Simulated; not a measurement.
# Simulated STM of Ir(111)-(√3×√3)R30°-Ce surface alloy, part 3 of 3

Wanted: filled- and empty-state images of Ir(111)-(√3×√3)R30°-Ce surface alloy.

Plane-wave DFT, PBE-D3(BJ), built-in PAW (the session's first sound run).

So far, work function, upper face (eV): step 2 (relaxing the slab) 2.53; step 3 (images and spectra) 2.53.

## Step 4: Varying the input

Level of this step: plane-wave DFT, PBE-D3(BJ), built-in PAW; Tersoff-Hamann images.

A run with a changed input: it repeats the earlier run that gave the images with kpoints.mp_grid.grid from [18, 18, 1] to [4, 4, 1]; its output block differs too.

input.yaml reads:

```yaml
crystal:
  lattice:
    - [4.7030203061, 0.0, 0.0]
    - [2.3515101531, 4.0729350596, 0.0]
    - [0.0, 0.0, 24.9590751011]
  atoms:
    - { symbol: Ir, position: [0.0, 0.0, 0.3405574912] }
    - { symbol: Ir, position: [0.3333333333, 0.3333333333, 0.3405574912] }
    - { symbol: Ir, position: [0.6666666667, 0.6666666667, 0.3405574912] }
    - { symbol: Ir, position: [1.7e-09, 0.6666666667, 0.4293839011] }
    - { symbol: Ir, position: [0.3333333317, 1.7e-09, 0.4293839011] }
    - { symbol: Ir, position: [0.6666666667, 0.3333333317, 0.4293839011] }
    - { symbol: Ir, position: [-0.0048045352, 0.3381378685, 0.51780178] }
    - { symbol: Ir, position: [0.3381378685, 0.6666666667, 0.51780178] }
    - { symbol: Ir, position: [0.6666666667, -0.0048045352, 0.51780178] }
    - { symbol: Ir, position: [0.0, 0.0, 0.6044695563] }
    - { symbol: Ir, position: [0.3333333333, 0.3333333333, 0.6044695563] }
    - { symbol: Ce, position: [0.6666666667, 0.6666666667, 0.6403373355] }
kpoints:
  mp_grid: { grid: [4, 4, 1] }
hamiltonian:
  xc: pbe
  dispersion: d3bj
scf:
  occupations: { method: fermi_dirac, width: 0.05 }
  convergence: { dr2_threshold: 1.0e-09 }
  n_extra_bands: 25
efield:
  axis: 3
  dipole_correction: true
  ramp_position: 0.97
  ramp_width: 0.06
output:
  band_densities: [{ e_range: [-0.5, 0] }, { e_range: [0, 0.5] }]
  write_potential: true
  write_density: true
  volumetric_format: npy
```

Started as:

```sh
$ dft run input.yaml --threads 4 --pin off --max-ram 6144MiB --backend cpu --events-out ev --progress --plain --runs-dir out
```

Numbers of over 12 decimals in the logs are rounded to 6 here.

Output:

```text
[...]
Crystal: 12 atoms, lattice volume = 478.093 Å³
Basis set: ecut = 420 eV, 9317 PW (Γ)
Bands: 125, of which v1, the nominal top of the filled ones, is band 100 counted from 1 (99 counted from 0)
Symmetry: 6 space group operations
[...]
k-points: 4 of 16 (time reversal used)
[...]
SCF iter   1: F=—  HF=-137868.105138 eV  |F-HF|=—  |Δ(HF+E_count)|=         —  Δρ=2.60e-2  dr2=2.27e1  ethr=1.77e-3  p=0.361 e·Å  D=1.37e-1 V/Å  ΔV_dip=-3.41 eV  dr2_dipole=8.89e0  V_vac-E_F(+/−)=1.99/5.40 eV  ⟨swp⟩=7.5  Hψ=2011  notcnv=0  defer=6
[...]
SCF iter  13: F=-137867.878294 eV  HF=-137867.878294 eV  |F-HF|=1.46e-10  |Δ(HF+E_count)|=  3.78e-10  Δρ=1.31e-7  dr2=1.56e-10  ethr=1.00e-12  p=0.320 e·Å  D=1.21e-1 V/Å  ΔV_dip=-3.02 eV  dr2_dipole=8.01e-12  V_vac-E_F(+/−)=2.49/5.51 eV  ⟨swp⟩=15.2  Hψ=1466  notcnv=0
SCF 1 converged in 13 iterations: F = -137867.878294 eV  dr2 = 1.56e-10
[...]
SCF converged after 13 iterations
Free energy (F): -137867.878294 eV
[...]
Internal energy: -137867.745167 eV  (E = F + TS)
E sigma→0 (E₀):  -137867.811731 eV
Entropy (-TS):   -0.133127 eV (-11.094 meV/atom)
Fermi energy:    6.788038 eV
Dipole field:    D = 0.121100 V/Å  (p = 0.319959 e·Å, saw-weighted, corrected)
Work function:   Φ+ = 2.4923 eV   Φ− = 5.5149 eV
[...]
--- Band table (eV) ---
  k-point 0: bands = [... 96 lower, 6.3601, 6.3601, 6.6387, 6.7236, 6.8411, 6.9729, 6.9729, 7.1379, ... 21 higher]
  k-point 1: bands = [... 96 lower, 6.1556, 6.4386, 6.5004, 6.7283, 6.8337, 7.0265, 7.1701, 7.2164, ... 21 higher]
  k-point 2: bands = [... 96 lower, 6.6021, 6.8069, 6.8654, 6.9770, 6.9976, 7.0843, 7.1235, 7.2404, ... 21 higher]
  k-point 3: bands = [... 96 lower, 6.2720, 6.3935, 6.5542, 6.7721, 6.8470, 7.0839, 7.2340, 7.3366, ... 21 higher]
--- Band densities, each state counted as filled ---
  window                                       electrons  max residual (eV)  cut levels
  e_range: [-0.5, 0]                            5.750000             3.0e-6           0
  e_range: [0, 0.5]                             8.750000             2.4e-5           0
```

Elapsed: 8.1 s, on 4 threads of Intel Xeon Platinum 8375C at 2.90GHz (Ice Lake), shared host; peak memory 1.3 GiB; 25 s of CPU time.

```csv
quantity,this run,earlier run,difference
"work function, upper face (eV)",2.492,2.528,-0.035
"work function, lower face (eV)",5.515,5.514,1.0e-3
dipole along the normal (e·Å),0.3200,0.3161,0.0038
decay constant at -0.5 V (Å⁻¹),0.9124,0.9483,-0.036
"corrugation at -0.5 V, setpoint from 3.5 Å (Å)",0.02114,0.2099,-0.19
decay constant at +0.5 V (Å⁻¹),0.8400,0.8674,-0.027
"corrugation at +0.5 V, setpoint from 3.5 Å (Å)",0.2020,0.1571,0.045
```

What moves beyond 0.01 in its unit (for the dipole 0.5 % and 5e-5 e·Å, for corrugations under 0.1 Å a tenth of their size): corrugation at -0.5 V, setpoint from 3.5 Å (-0.189 Å), corrugation at +0.5 V, setpoint from 3.5 Å (+0.0449 Å), decay constant at -0.5 V (-0.0359 Å⁻¹), work function, upper face (-0.0352 eV) and decay constant at +0.5 V (-0.0274 Å⁻¹), among others.

The change shows in the results, which are not taken further.

## Step 5: A changed input: scf.lower_state_search = "standard"

Another changed input: it repeats the earlier run that gave the images with scf.lower_state_search to standard; its output block differs too.

Changes to input.yaml since step 4:

```diff
@@ -19,3 +19,3 @@
 kpoints:
-  mp_grid: { grid: [4, 4, 1] }
+  mp_grid: { grid: [18, 18, 1] }
 hamiltonian:
@@ -27,2 +27,3 @@
   n_extra_bands: 25
+  lower_state_search: standard
 efield:
```

Output:

```text
[...]
Crystal: 12 atoms, lattice volume = 478.093 Å³
Basis set: ecut = 420 eV, 9317 PW (Γ)
Bands: 125, of which v1, the nominal top of the filled ones, is band 100 counted from 1 (99 counted from 0)
Symmetry: 6 space group operations
[...]
k-points: 37 of 324 (time reversal used)
[...]
SCF iter   1: F=—  HF=-137868.058914 eV  |F-HF|=—  |Δ(HF+E_count)|=         —  Δρ=2.64e-2  dr2=2.55e1  ethr=1.77e-3  p=0.361 e·Å  D=1.37e-1 V/Å  ΔV_dip=-3.41 eV  dr2_dipole=9.96e0  V_vac-E_F(+/−)=1.99/5.40 eV  ⟨swp⟩=7.1  Hψ=18698  notcnv=0  defer=65
[...]
SCF iter  12: F=-137867.814563 eV  HF=-137867.814563 eV  |F-HF|=5.82e-11  |Δ(HF+E_count)|=  6.11e-10  Δρ=1.62e-7  dr2=3.82e-10  ethr=1.00e-12  p=0.316 e·Å  D=1.20e-1 V/Å  ΔV_dip=-2.99 eV  dr2_dipole=2.01e-11  V_vac-E_F(+/−)=2.53/5.51 eV  ⟨swp⟩=15.1  Hψ=14173  notcnv=0
SCF 1 converged in 12 iterations: F = -137867.814563 eV  dr2 = 3.82e-10
[...]
SCF converged after 12 iterations
Free energy (F): -137867.814563 eV
[...]
Internal energy: -137867.698271 eV  (E = F + TS)
E sigma→0 (E₀):  -137867.756417 eV
Entropy (-TS):   -0.116292 eV (-9.691 meV/atom)
Fermi energy:    6.771501 eV
Dipole field:    D = 0.119648 V/Å  (p = 0.316125 e·Å, saw-weighted, corrected)
Work function:   Φ+ = 2.5276 eV   Φ− = 5.5139 eV
[...]
--- Band table (eV; the first three rows and the last of 37) ---
  k-point 0: bands = [... 96 lower, 6.3514, 6.3514, 6.6332, 6.7208, 6.8375, 6.9665, 6.9665, 7.1327, ... 21 higher]
  k-point 1: bands = [... 96 lower, 6.3333, 6.4269, 6.4885, 6.6081, 6.8151, 6.9594, 7.0105, 7.1153, ... 21 higher]
  k-point 2: bands = [... 96 lower, 6.0936, 6.3457, 6.5432, 6.5715, 6.7858, 6.9632, 7.0766, 7.0987, ... 21 higher]
  k-point 36: bands = [... 96 lower, 6.3881, 6.4401, 6.4401, 6.6764, 6.6764, 6.7288, 6.9478, 7.0081, ... 21 higher]
--- Band densities, each state counted as filled ---
  window                                       electrons  max residual (eV)  cut levels
  e_range: [-0.5, 0]                            6.654321             3.5e-6           0
  e_range: [0, 0.5]                             8.222222             1.4e-4           0
```

Elapsed: 60 s, on 4 threads; peak memory 2.9 GiB; 3.9 min of CPU time.

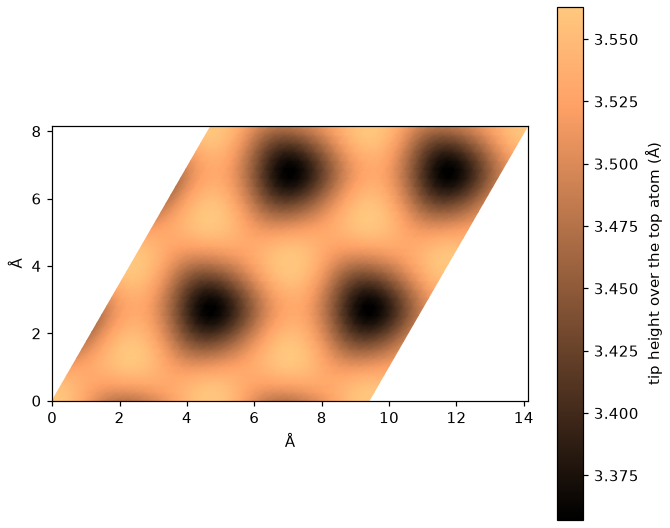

Tip height over the top atom over a1 and a2. Constant current at the density 4.970e-05 e/Å^3, sample bias -0.5 V. The cell is repeated, with its origin at the lower left corner.

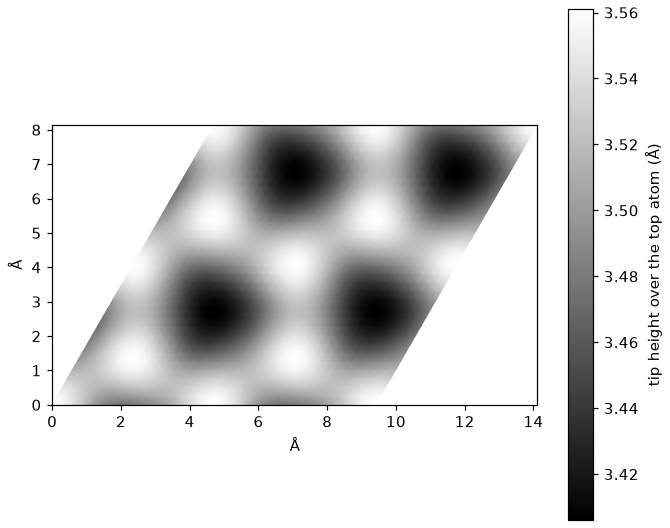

Tip height over the top atom over a1 and a2. Constant current at the density 5.898e-05 e/Å^3, sample bias +0.5 V. The cell is repeated, with its origin at the lower left corner.

| quantity | this run | earlier run | difference |
| --- | --- | --- | --- |
| work function, upper face (eV) | 2.528 | 2.528 | -2.4e-11 |
| work function, lower face (eV) | 5.514 | 5.514 | 3.4e-11 |
| dipole along the normal (e·Å) | 0.3161 | 0.3161 | 6.1e-12 |
| decay constant at -0.5 V (Å⁻¹) | 0.9483 | 0.9483 | -2.2e-9 |
| corrugation at -0.5 V, setpoint from 3.5 Å (Å) | 0.2099 | 0.2099 | 1.1e-9 |
| decay constant at +0.5 V (Å⁻¹) | 0.8674 | 0.8674 | -8.1e-9 |
| corrugation at +0.5 V, setpoint from 3.5 Å (Å) | 0.1571 | 0.1571 | -1.8e-9 |

Nothing in the table moves by 0.01 in its unit (for the dipole 0.5 % and 5e-5 e·Å).

## Step 6: Outcome

| Quantity | Value |
| --- | --- |
| work function | 2.53 eV |
| filled states, sample bias -0.1 V, setpoint the mean density at 3.5 Å | corrugation 0.28 Å, highest over Ir |
| filled states, sample bias -0.5 V, setpoint the mean density at 3.5 Å | corrugation 0.21 Å, highest over Ir |
| filled states, sample bias -1 V, setpoint the mean density at 3.5 Å | corrugation 0.29 Å, highest over Ir |
| empty states, sample bias +0.1 V, setpoint the mean density at 3.5 Å | corrugation 0.37 Å, highest over Ir |
| empty states, sample bias +0.5 V, setpoint the mean density at 3.5 Å | corrugation 0.16 Å, highest over Ir |
| empty states, sample bias +1 V, setpoint the mean density at 3.5 Å | corrugation 0.093 Å, highest over Ce |

What this shows: The bright spots lie over Ir in the filled states and over Ir or, by bias and height, over Ce in the empty states, with corrugations from 0.093 to 0.37 Å. Between 3 and 5 Å the density falls as exp(−2κz) with κ from 0.68 to 0.98 Å⁻¹, so the current drops by a factor of 3.9 to 7.1 per ångström. Windows of 0.1 eV or less hold few states of the mesh, so their images are sensitive to sampling. The Tersoff-Hamann model takes an s-wave tip and leaves out forces between tip and sample. The in-plane cell was held at the value typed in, not relaxed. The main runs have no spin polarisation; a magnetic state could lie lower and would change these results. Spin-orbit coupling is left out, which matters for the bands of elements this heavy.

[Logs are printed without paths, hosts, clocks, repeated set-up lines and the standing remarks that a program may print on its own settings, such as how far it seeks lower states.]

[Hosts, paths, dates, database ids (printed as entryN), source tags and the programs' standing remarks are cut or masked in the printed files.]
